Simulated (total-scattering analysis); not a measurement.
# Fluorite-type CaF₂: G(r) peak by peak

Fluorite-type CaF₂ at 300 K, in a periodic box of 96 atoms; ab initio molecular dynamics, DFT, PBEsol, plane waves, PAW, Langevin thermostat, no spin, fixed volume, run in the unnamed code. The density is 3.02 g/cm³, the mean pressure −3.5 GPa. All curves are averages over 4.5 ps.

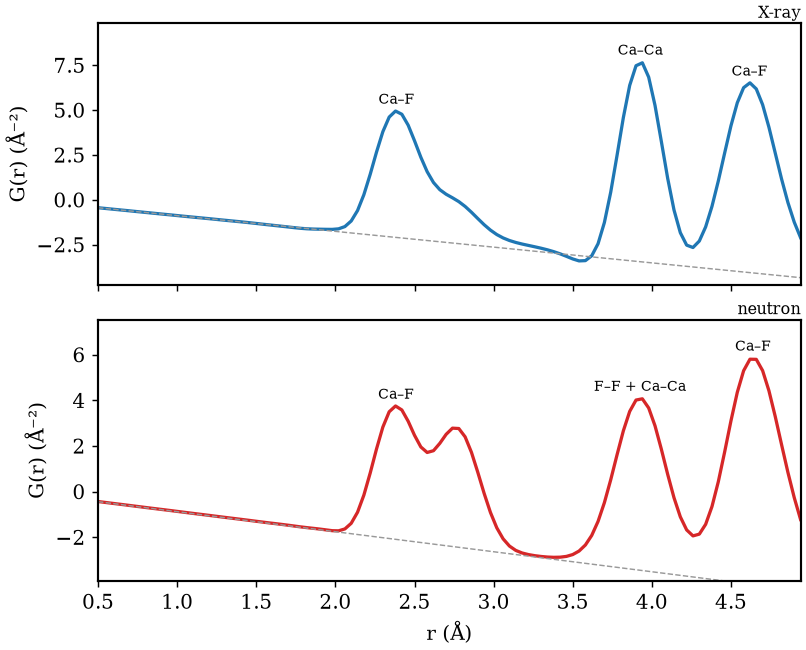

In the X-ray curve the peak at 2.39 Å comes mainly from Ca–F pairs, that at 3.93 Å from Ca–Ca pairs and that at 4.62 Å from Ca–F pairs. In the neutron curve the peak at 2.38 Å comes mainly from Ca–F pairs, that at 3.92 Å from F–F and Ca–Ca pairs together and that at 4.64 Å from Ca–F pairs. X-rays bring out Ca–Ca (28 % of their weight at Q = 0, 9 % for neutrons), neutrons F–F (50 % against 22 %). At small r no two atoms meet, and G(r) follows −4πρ₀r (dashed) with ρ₀ = 0.0698 atoms per Å³. Measured curves are checked by that slope. The curves include the broadening of a measurement up to Q = 25 Å⁻¹ with a Lorch window.

Values given without a source come from calculations.

Run time: 16 min on 1 × NVIDIA GB200 (shared by up to 2 runs) with 16 threads of Arm Neoverse V2, shared host (unnamed code, dynamics of 3000 steps, PBEsol, CaF2, 96 atoms, k-mesh 1×1×1, cutoff 420 eV).
